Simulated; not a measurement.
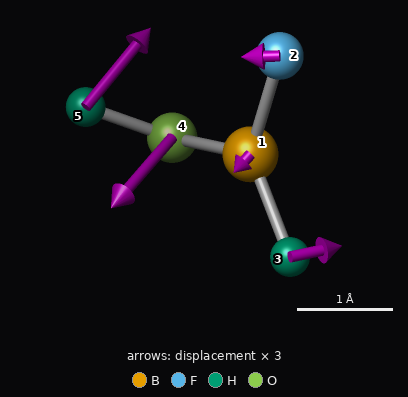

A relaxation of BH$_{2}$OF. The starting structure is drawn; purple arrows show the displacements, 3 times their true length. The two geometries are superimposed by the best rigid fit.

Style: ball-and-stick. Shown from a free direction.

The run prepares the start of a later molecular dynamics calculation, from a guessed geometry.

Method: RKS B3LYP-D4/6-31G*. Settings: no spin polarisation; force threshold 0.02 eV/Å; at most 40 steps.

Question: Describe the change and its energy.

Answer: Over 6 accepted moves (7 points after the start) the energy falls by 48.5 kJ/mol. The largest force component goes from 1.8 to 0.016 eV/Å. The line search rejected the trial step at point 4 of the run, counted from 0. O4 moves most after the best rigid fit: 0.39 Å. By element the largest moves are O 0.39 Å, H 0.38 Å, F 0.14 Å, B 0.09 Å. Among the contacts that change: B1–O4 1.410 → 1.351 Å, O4–H5 1.010 → 0.971 Å, B1–F2 1.320 → 1.337 Å. Among the angles between lasting bonds that change: B1–O4–H5 109.5° → 112.0°. Among other motions, groups turn about B1–O4 by about 65°.

The B3LYP-D4/6-31G* relaxation behind this (5 atoms in its input) took 9.9 s of wall time on one thread of Arm Neoverse V1, with a peak memory of 0.12 GiB. The command was `dft run input.yaml --threads 1 --pin off --max-ram 2048MiB --backend cpu --events-out ev --progress --plain --runs-dir out`. The host was shared, and the program was a development build.
